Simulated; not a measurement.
**Localised basis functions on random alloy of the diamond Si-Ge line, x = 0.125 (64 atoms)**

Aim: test how closely localised support functions follow the reference on random alloy of the diamond Si-Ge line, x = 0.125 (64 atoms), and at what cost. A setting counts as converged where the r.m.s. difference of forces stays under 1 % of the r.m.s. force.

Method: Kohn-Sham DFT, PBE, PAW (set soft_2), plane waves.

**1. Set-up**

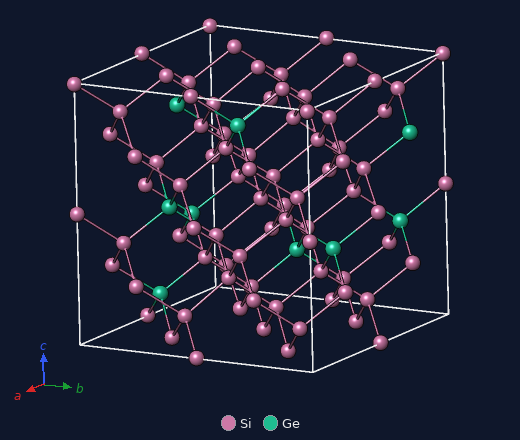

Start, viewed slightly off an axis; silicon pink, germanium teal. Bonds to atoms that aren't drawn are left out. Some periodic images of atoms are drawn too.

The cell holds 64 atoms: 56 Si and 8 Ge. Its edges and angles: a = 11.011 Å, b = 11.011 Å, c = 11.011 Å, α = 90.0°, β = 90.0°, γ = 90.0°. It derives from Si (diamond Si-Ge) and Ge, repeated 2×2×2. Diamond Si-Ge: 64 atoms, 8 of 64 Si sites given to Ge at random, cell and internal coordinates interpolated linearly between the end members (Vegard's rule); not relaxed, displaced by a Gaussian of 0.02 Å. Lattice constants are starting values near those of PBE.

Before any run, some limits are plain. The host structure and its lattice constant were typed by rule, without a check against the phase diagram. Sampling is at Γ alone, for a cell whose shortest periodic width is 11 Å.

**2. Plane-wave single point**

The first run uses the default basis; a harder plane-wave run follows as the reference for the support functions.

Input file input.yaml:

```yaml
crystal:
  lattice:
    - [11.01075, 0.0, 0.0]
    - [0.0, 11.01075, 0.0]
    - [0.0, 0.0, 11.01075]
  atoms:
    - { symbol: Si, position: [0.99924, 0.9999, 0.99612] }
    - { symbol: Si, position: [0.12798, 0.12174, 0.12347] }
    - { symbol: Si, position: [0.00091, 0.24774, 0.24808] }
    - { symbol: Si, position: [0.12335, 0.376, 0.37916] }
    - { symbol: Si, position: [0.25008, 0.99797, 0.25098] }
    - { symbol: Ge, position: [0.37392, 0.12497, 0.37713] }
    - { symbol: Si, position: [0.24864, 0.25002, 0.9984] }
    - { symbol: Si, position: [0.37472, 0.37547, 0.1232] }
    - { symbol: Si, position: [0.99938, 0.99957, 0.49884] }
    - { symbol: Si, position: [0.12284, 0.12242, 0.62472] }
    - { symbol: Si, position: [0.99951, 0.25405, 0.74558] }
    - { symbol: Si, position: [0.1252, 0.37567, 0.87747] }
    - { symbol: Ge, position: [0.25091, 0.99847, 0.75] }
    - { symbol: Si, position: [0.37599, 0.12443, 0.8764] }
    - { symbol: Si, position: [0.24661, 0.25314, 0.50267] }
    - { symbol: Si, position: [0.37439, 0.37611, 0.62509] }
    - { symbol: Si, position: [0.99849, 0.50016, 0.00182] }
    - { symbol: Si, position: [0.12431, 0.62432, 0.12486] }
    - { symbol: Si, position: [0.00079, 0.75232, 0.24885] }
    - { symbol: Ge, position: [0.12592, 0.87539, 0.37162] }
    - { symbol: Ge, position: [0.24924, 0.49976, 0.24993] }
    - { symbol: Si, position: [0.37559, 0.62129, 0.37508] }
    - { symbol: Si, position: [0.24877, 0.74739, 0.00095] }
    - { symbol: Si, position: [0.37634, 0.87381, 0.12653] }
    - { symbol: Si, position: [0.99931, 0.50012, 0.498] }
    - { symbol: Si, position: [0.12788, 0.62017, 0.62483] }
    - { symbol: Si, position: [0.00126, 0.74631, 0.74966] }
    - { symbol: Si, position: [0.12486, 0.8765, 0.87727] }
    - { symbol: Si, position: [0.24927, 0.49749, 0.75248] }
    - { symbol: Si, position: [0.37721, 0.62416, 0.87564] }
    - { symbol: Si, position: [0.25069, 0.75103, 0.50037] }
    - { symbol: Si, position: [0.37756, 0.87184, 0.62689] }
    - { symbol: Si, position: [0.50069, 0.99961, 0.00213] }
    - { symbol: Ge, position: [0.62074, 0.12711, 0.1257] }
    - { symbol: Si, position: [0.49794, 0.25079, 0.24945] }
    - { symbol: Si, position: [0.6297, 0.37833, 0.3758] }
    - { symbol: Si, position: [0.74869, 0.99894, 0.24941] }
    - { symbol: Si, position: [0.87398, 0.12336, 0.37393] }
    - { symbol: Si, position: [0.7495, 0.24906, 0.99873] }
    - { symbol: Si, position: [0.87331, 0.37963, 0.12232] }
    - { symbol: Si, position: [0.49814, 0.00079, 0.49941] }
    - { symbol: Si, position: [0.62577, 0.12645, 0.62729] }
    - { symbol: Si, position: [0.50137, 0.24819, 0.75201] }
    - { symbol: Si, position: [0.62179, 0.37479, 0.8741] }
    - { symbol: Si, position: [0.74807, 0.00107, 0.74967] }
    - { symbol: Si, position: [0.87685, 0.12231, 0.87654] }
    - { symbol: Ge, position: [0.7509, 0.25023, 0.49742] }
    - { symbol: Si, position: [0.87454, 0.37219, 0.62122] }
    - { symbol: Si, position: [0.50596, 0.50176, 0.00326] }
    - { symbol: Si, position: [0.62422, 0.62626, 0.12627] }
    - { symbol: Si, position: [0.50109, 0.75001, 0.24959] }
    - { symbol: Ge, position: [0.62124, 0.87611, 0.37577] }
    - { symbol: Si, position: [0.75203, 0.4995, 0.25316] }
    - { symbol: Si, position: [0.87419, 0.62272, 0.3767] }
    - { symbol: Si, position: [0.74915, 0.74772, 0.00023] }
    - { symbol: Si, position: [0.87637, 0.87544, 0.1259] }
    - { symbol: Si, position: [0.50746, 0.50149, 0.50278] }
    - { symbol: Si, position: [0.62139, 0.62566, 0.62641] }
    - { symbol: Si, position: [0.49934, 0.74841, 0.75072] }
    - { symbol: Si, position: [0.62443, 0.87392, 0.87709] }
    - { symbol: Si, position: [0.75243, 0.50055, 0.74917] }
    - { symbol: Ge, position: [0.87593, 0.62651, 0.87615] }
    - { symbol: Si, position: [0.74736, 0.74939, 0.50065] }
    - { symbol: Si, position: [0.87613, 0.87675, 0.62638] }
kpoints:
  mp_grid: { grid: [1, 1, 1] }
hamiltonian:
  xc: pbe
scf:
  occupations: { method: fixed }
output:
  forces: true
  stress: true
  populations: intrinsic
  dos:
    method: { smearing: { sigma: 0.15 } }
    de: 0.1
    projected: { site_lists: { Ge: [Ge], Si: [Si] } }
  eigenvalues: true
  write_density: true
  write_potential: true
  volumetric_format: npy
```

The run is started by

```sh
dft run input.yaml --threads 4 --pin off --max-ram 8192MiB --backend cpu --events-out ev --progress --plain --runs-dir out
```

Numbers of over 12 decimals in the logs are rounded to 6 here.

What it wrote:

```text
Engine: dft, aarch64-unknown-linux-gnu
Pseudopotentials: kind: paw
Pseudopotential: Si, paw, valence charge 4, recommended cutoff 420 eV (normal), Si.paw
Pseudopotential: Ge, paw, valence charge 14, recommended cutoff 420 eV (normal), Ge.paw
[... 5 lines on functional and potentials left out ...]
Crystal: 64 atoms, lattice volume = 1334.906 Å³
Basis set: ecut = 420 eV, 26001 PW (Γ), exchange–correlation on 150×150×150 points (8 copies of the dense FFT grid, shifted against one another)
Bands: 232, of which v1, the nominal top of the filled ones, is band 168 counted from 1 (167 counted from 0)
Symmetry: 1 space group operations
Space group: P1 (ITA 1), of the structure as read, at distance tolerance 1.1e-4 Å
k-points: 1
[... 5 lines on functional and potentials left out ...]
Initial density: superposition of atomic densities (neutral atoms: chi_scale 0, normalization atom), corrected by the library's trained network
Initial wavefunctions: pseudopotential atomic-orbital guess
Functional: x = pbe(κ = 0.804, μ = 0.219515), c = pbe(β = 0.066725)
SCF iter   1: F=—  HF=-69957.174566 eV  |F-HF|=—  |Δ(HF+E_count)|=         —  Δρ=1.87e-3  dr2=7.60e-2  ethr=1.77e-3  ⟨swp⟩=5.0  Hψ=817  notcnv=0  defer=58
preconditioner: auto → Resta (q_TF=auto, 2.168 Å⁻¹)  ε∞=5.2  [insulator: Δε(μ)=0.650 eV  Ē_g=7.936 eV  n_scr=250 (ndim 8)  ℏωp=16.3 eV  f_vac=0.000  ε∞_Penn≈5.2]
SCF iter   2: F=—  HF=-69957.161230 eV  |F-HF|=—  |Δ(HF+E_count)|=   1.33e-2  Δρ=1.17e-3  dr2=2.93e-2  ethr=2.26e-5  ⟨swp⟩=2.0  Hψ=437  notcnv=0  defer=62
SCF iter   3: F=—  HF=-69957.160039 eV  |F-HF|=—  |Δ(HF+E_count)|=   1.19e-3  Δρ=5.61e-4  dr2=3.91e-3  ethr=8.73e-6  ⟨swp⟩=2.0  Hψ=344  notcnv=0  defer=62
SCF iter   4: F=—  HF=-69957.156578 eV  |F-HF|=—  |Δ(HF+E_count)|=   3.46e-3  Δρ=1.82e-4  dr2=3.74e-4  ethr=1.16e-6  ⟨swp⟩=2.0  Hψ=344  notcnv=0  defer=62
SCF iter   5: F=—  HF=-69957.156968 eV  |F-HF|=—  |Δ(HF+E_count)|=   3.90e-4  Δρ=5.41e-5  dr2=4.75e-5  ethr=1.11e-7  ⟨swp⟩=2.0  Hψ=342  notcnv=0  defer=58
SCF iter   6: F=—  HF=-69957.156336 eV  |F-HF|=—  |Δ(HF+E_count)|=   6.32e-4  Δρ=1.06e-5  dr2=1.42e-6  ethr=1.41e-8  ⟨swp⟩=2.0  Hψ=342  notcnv=0  defer=58
SCF iter   7: F=—  HF=-69957.156339 eV  |F-HF|=—  |Δ(HF+E_count)|=   2.64e-6  Δρ=3.20e-6  dr2=1.48e-7  ethr=4.23e-10  ⟨swp⟩=2.0  Hψ=342  notcnv=0  defer=58
SCF iter   8: F=-69957.156339 eV  HF=-69957.156339 eV  |F-HF|=3.52e-9  |Δ(HF+E_count)|=   2.36e-8  Δρ=1.02e-6  dr2=1.23e-8  ethr=2.98e-11  ⟨swp⟩=28.0  Hψ=2567  notcnv=0
SCF 1 converged in 8 iterations: F = -69957.156339 eV  dr2 = 1.23e-8
  greatest PAW one-centre occupation: 0.998 electrons in one spin orbital (limit 2), on the Ge atom at site 5 (counted from 0), in its partial waves of l = 2
SCF converged after 8 iterations
Free energy (F): -69957.156339 eV
Harris-Foulkes:  -69957.156339 eV  (|F-HF|=3.52e-9)
Internal energy: -69957.156339 eV  (E = F + TS)
E sigma→0 (E₀):  -69957.156339 eV
Fermi energy:    6.376868 eV
--- Per-component energies (eV) ---
  E_band       = -1093.671269
  E_kinetic    = 3151.337658
  E_local      = -26937.452914  (includes V_loc(G=0)·N_el)
  E_nonlocal   = 4798.285124
  E_hartree    = 11838.959947
  E_xc         = -3686.671271
  E_vxc        = -3124.446803  (∫ρ·V_xc dr)
  E_paw        = -44884.095584  (= ΣΔE_a)
  E_vpaw       = -2659.318568  (= ΣTr[D̂ρ^β])
  E_aug_tail   = 0.002141  (compensation charges beyond the density's cutoff)
  E_ewald      = -14237.521439
  E_smearing   = -0.000000  (= −TS)
  E_closure    = 0.000000  (closes the sum)
  Σ components = -69957.156339   (vs F -69957.156339, Δ=0.00e0)
--- Forces (eV/Å), atoms counted from 1 ---
  atom   1  Si     0.22957108    -0.13945984     0.73191538
  atom   2  Si    -0.32122179     0.15813158     0.00103844
  atom   3  Si    -0.08477815     0.31010607     0.03054710
  atom   4  Si    -0.21669621    -0.45025091    -0.54828720
  atom   5  Si     0.38955663     0.27072034    -0.70880336
  atom   6  Ge    -0.30228272     0.37667626    -0.11580068
  atom   7  Si     0.32794572    -0.12511344     0.17948020
  atom   8  Si     0.23768394    -0.16293276    -0.18725861
  atom   9  Si    -0.20511387     0.15770086     0.13956394
  atom  10  Si    -0.03691147     0.54840323    -0.16361194
  atom  11  Si     0.11273993    -0.61877455     0.65637281
  atom  12  Si    -0.40190323    -0.09354106    -0.26630980
  atom  13  Ge     0.01886477     0.07904572     0.04155391
  atom  14  Si     0.14705768     0.13789611     0.12948536
[...]
atom  63  Si     0.38213693    -0.02856745     0.35060922
  atom  64  Si    -0.18535291    -0.41890590    -0.13669557
  max |Σ_I F_I| component: 2.72e-6 eV/Å
--- Stress (GPa, compression-positive) ---
        0.563030      -0.157593       0.025128
       -0.157593       0.572954       0.059571
        0.025128       0.059571       0.585250
  P = ⅓ Tr σ = 0.5737 GPa (5.737 kbar)
--- Band table (eV) ---
  k-point 0: bands = ["-17.8539", "-17.8520", "-17.8496", "-17.8428", [... 216 levels ...], "10.6361", "10.6499", "10.6617", "10.6810", "10.6935", "10.7103", "10.9306", "10.9369", "10.9553", "10.9659", "10.9783", "10.9969"]
--- intrinsic populations: 64 sites ---
  site symbol       q [e]
     0     Si      3.9949
     1     Si      4.0010
     2     Si      4.0107
[...]
63     Si      4.0049
  spilling = 0.000000 (of n_electrons = 336.000000)
```

It took 23 s on 4 threads of Arm Neoverse N1, shared host; peak memory 1.2 GiB.

Numbers from this run:

```yaml
free_energy: -69957.1563 eV
free_energy_per_atom: -1093.0806 eV/atom
scf_cycles: 8
pressure: 0.5737 GPa
r_m_s_force_component: 0.3669 eV/Å
longest_force: 1.11 eV/Å
fermi_energy: 6.377 eV
spacing_of_highest_filled_and_lowest_empty_level: 0.6335 eV
```

The r.m.s. force component of 0.37 eV/Å sets the scale for the differences below.

**3. Plane waves at 750 eV (750 eV)**

The grid of the support functions holds more waves than the default cutoff, so they are judged against a harder plane-wave run.

input.yaml, the sections that differ from step 2:

```yaml
output:
  forces: true
  eigenvalues: true
basis:
  ecutwfc: "750 eV"
# crystal, kpoints, hamiltonian, scf: as in step 2
```

What it wrote:

```text
[...]
Crystal: 64 atoms, lattice volume = 1334.906 Å³
Basis set: ecut = 750 eV, 62213 PW (Γ), exchange–correlation on 200×200×200 points (8 copies of the dense FFT grid, shifted against one another)
Bands: 232, of which v1, the nominal top of the filled ones, is band 168 counted from 1 (167 counted from 0)
Symmetry: 1 space group operations
[...]
k-points: 1
[...]
SCF iter   1: F=—  HF=-69957.198412 eV  |F-HF|=—  |Δ(HF+E_count)|=         —  Δρ=1.88e-3  dr2=7.65e-2  ethr=1.77e-3  ⟨swp⟩=5.0  Hψ=817  notcnv=0  defer=58
[...]
SCF iter   3: F=—  HF=-69957.183566 eV  |F-HF|=—  |Δ(HF+E_count)|=   1.45e-3  Δρ=5.36e-4  dr2=3.50e-3  ethr=8.71e-6  ⟨swp⟩=2.0  Hψ=344  notcnv=0  defer=24
automatic band count: iteration 3 solves 194 bands in place of 232: the levels show a gap, and the empty bands left out lie too high to hold charge; the band table lists the bands solved (type scf.n_extra_bands for more)
SCF iter   4: F=—  HF=-69957.180379 eV  |F-HF|=—  |Δ(HF+E_count)|=   3.19e-3  Δρ=1.78e-4  dr2=3.73e-4  ethr=1.04e-6  ⟨swp⟩=2.0  Hψ=344  notcnv=0  defer=24
[...]
SCF iter   8: F=-69957.180123 eV  HF=-69957.180123 eV  |F-HF|=4.57e-9  |Δ(HF+E_count)|=   3.14e-8  Δρ=1.23e-6  dr2=1.58e-8  ethr=2.98e-11  ⟨swp⟩=13.0  Hψ=1004  notcnv=0
SCF 1 converged in 8 iterations: F = -69957.180123 eV  dr2 = 1.58e-8
[...]
SCF converged after 8 iterations
Free energy (F): -69957.180123 eV
[...]
Internal energy: -69957.180123 eV  (E = F + TS)
E sigma→0 (E₀):  -69957.180123 eV
Fermi energy:    6.376753 eV
[...]
Σ components = -69957.180123   (vs F -69957.180123, Δ=0.00e0)
--- Forces (eV/Å), atoms counted from 1 ---
  atom   1  Si     0.22953067    -0.13945361     0.73187774
  atom   2  Si    -0.32120367     0.15814996     0.00098844
  atom   3  Si    -0.08476757     0.31003363     0.03053454
  atom   4  Si    -0.21676481    -0.45025263    -0.54818532
[...]
atom  64  Si    -0.18535075    -0.41883314    -0.13666176
  max |Σ_I F_I| component: 1.76e-6 eV/Å
--- Band table (eV) ---
[...]
```

The job ended after 29 s (4 threads; peak memory 2.5 GiB).

Forces differ from the reference by 0.045 meV/Å r.m.s., 0.012 % of their size, well within a tolerance of 1 %; the energy by -0.37 meV/atom.

**4. Support functions medium**

With localised support functions most steps grow linearly with size, though the diagonalisation grows faster unless the density matrix is cut; this run measures error and cost at this size. Besides, the program derives a nominal cutoff of 420 eV for this run, against the reference's 750.

This step: Kohn-Sham DFT, PBE, PAW (set soft_2), localised support functions (medium).

input.yaml, the sections that differ from step 3:

```yaml
scf:
  occupations: { method: fixed }
  eigensolver: { kind: { support_functions: { accuracy: medium } } }
  max_iter: 150
# crystal, kpoints, hamiltonian, output: as in step 3
# basis: removed
```

What it wrote:

```text
Warning: scf.eigensolver.kind.support_functions: disabling space-group detection — the functions' gradient is summed over unrotated k-points, so no spatial operation reduces the k-mesh or symmetrises the density; time reversal is kept, so that k and −k are solved as one point where they differ and the mesh holds both, and exact exchange and, on two spinor components, a DFT+U term hold to it where the run has them: [...]
settings of this run that can trade accuracy for cost: scf.eigensolver.kind.support_functions [...]
[...]
Crystal: 64 atoms, lattice volume = 1334.906 Å³
Basis set: ecut = 420 eV, 26001 PW (Γ), exchange–correlation on 150×150×150 points (8 copies of the dense FFT grid, shifted against one another)
Bands: 202, of which v1, the nominal top of the filled ones, is band 168 counted from 1 (167 counted from 0)
Symmetry: 1 space group operations
k-points: 1
[...]
SCF iter   1: F=—  HF=-69948.919540 eV  |F-HF|=—  |Δ(HF+E_count)|=         —  Δρ=3.92e-2  dr2=1.90e1  ethr=1.00e-1
[...]
SCF iter  11: F=—  HF=-69957.175804 eV  |F-HF|=—  |Δ(HF+E_count)|=   6.40e-4  Δρ=6.50e-6  dr2=2.93e-7  ethr=3.79e-10  κ⁻¹=3.0e-7(r=7)
SCF iter  12: F=-69957.176330 eV  HF=-69957.176330 eV  |F-HF|=6.00e-7  |Δ(HF+E_count)|=   5.27e-4  Δρ=3.83e-6  dr2=1.02e-7  ethr=8.71e-11
SCF 1 converged in 12 iterations: F = -69957.183482 eV  dr2 = 1.02e-7
[...]
SCF converged after 12 iterations
Stability not checked: this state was not tested for a lower state beside it, because the mixer in use, unlike msr1, does not test its closes by its own steps (another_mixer; see scf.mixing.algorithm and scf.lower_state_search)
Free energy (F): -69957.183482 eV
[...]
Internal energy: -69957.183482 eV  (E = F + TS)
E sigma→0 (E₀):  -69957.183482 eV
Fermi energy:    6.376758 eV
[...]
Σ components = -69957.183482   (vs F -69957.183482, Δ=0.00e0)
--- Forces (eV/Å), atoms counted from 1 ---
  atom   1  Si     0.22950620    -0.13947243     0.73193754
  atom   2  Si    -0.32131550     0.15811693     0.00090804
  atom   3  Si    -0.08467651     0.31008509     0.03060663
  atom   4  Si    -0.21690807    -0.45035345    -0.54819236
[...]
atom  64  Si    -0.18531015    -0.41883929    -0.13666083
  max |Σ_I F_I| component: 1.20e-3 eV/Å
--- Band table (eV) ---
[...]
```

It took 2.2 min on 4 threads; peak memory 2.7 GiB.

The program notes that the band table was not solved further than the SCF left it and it switched symmetry off.

Keys that differ from the reference: basis.ecutwfc removed, support_functions.accuracy = "medium" and scf.max_iter = 150.

Forces differ from the reference by 0.1 meV/Å r.m.s., 0.027 % of their size, well within a tolerance of 1 %; the energy by -0.052 meV/atom. It took 4.5 times the reference's time (shared host, so rough). The two runs also began from different starting densities, which bears on cycles and time.

**5. Support functions low**

The cell is solved in localised support functions. Besides, the program derives a nominal cutoff of 420 eV for this run, against the reference's 750.

This step: Kohn-Sham DFT, PBE, PAW (set soft_2), localised support functions (low).

input.yaml, the sections that differ from step 4:

```yaml
scf:
  occupations: { method: fixed }
  eigensolver: { kind: { support_functions: { accuracy: low } } }
  max_iter: 150
# crystal, kpoints, hamiltonian, output: as in step 4
```

What it wrote:

```text
[...]
Crystal: 64 atoms, lattice volume = 1334.906 Å³
Basis set: ecut = 420 eV, 26001 PW (Γ), exchange–correlation on 150×150×150 points (8 copies of the dense FFT grid, shifted against one another)
Bands: 202, of which v1, the nominal top of the filled ones, is band 168 counted from 1 (167 counted from 0)
Symmetry: 1 space group operations
k-points: 1
[...]
SCF iter   1: F=—  HF=-69948.919540 eV  |F-HF|=—  |Δ(HF+E_count)|=         —  Δρ=3.92e-2  dr2=1.90e1  ethr=1.00e-1
[...]
SCF iter   9: F=—  HF=-69957.174382 eV  |F-HF|=—  |Δ(HF+E_count)|=   8.95e-4  Δρ=3.25e-5  dr2=6.16e-6  ethr=2.31e-8  κ⁻¹=5.3e-7(r=7)
SCF iter  10: F=-69957.175162 eV  HF=-69957.175164 eV  |F-HF|=2.34e-6  |Δ(HF+E_count)|=   7.82e-4  Δρ=1.13e-5  dr2=1.27e-6  ethr=1.83e-9
SCF 1 converged in 10 iterations: F = -69957.183481 eV  dr2 = 1.27e-6
[...]
SCF converged after 10 iterations
[...]
Free energy (F): -69957.183481 eV
[...]
Internal energy: -69957.183481 eV  (E = F + TS)
E sigma→0 (E₀):  -69957.183481 eV
Fermi energy:    6.376746 eV
[...]
Σ components = -69957.183481   (vs F -69957.183481, Δ=0.00e0)
--- Forces (eV/Å), atoms counted from 1 ---
  atom   1  Si     0.22950589    -0.13944959     0.73194224
  atom   2  Si    -0.32135200     0.15813539     0.00088105
  atom   3  Si    -0.08464054     0.31011279     0.03057874
  atom   4  Si    -0.21692446    -0.45034395    -0.54820014
[...]
atom  64  Si    -0.18531352    -0.41884714    -0.13666111
  max |Σ_I F_I| component: 1.42e-3 eV/Å
--- Band table (eV) ---
[...]
```

Elapsed: 1.9 min, on 4 threads; peak memory 2.7 GiB; 7.3 min of CPU time.

Keys that differ from the reference: basis.ecutwfc removed, support_functions.accuracy = "low" and scf.max_iter = 150.

Forces differ from the reference by 0.10 meV/Å r.m.s., 0.029 % of their size, well within a tolerance of 1 %; the energy by -0.052 meV/atom. It took 3.9 times the reference's time (shared host, so rough). The two runs also began from different starting densities, which bears on cycles and time.

(Part 1 of 3 ends here.)

[Logs are printed without paths, hosts, clocks, repeated set-up lines and the standing remarks that a program may print on its own settings, such as how far it seeks lower states.]

[Hosts, paths, dates, database ids (printed as entryN), source tags and the programs' standing remarks are cut or masked in the printed files.]
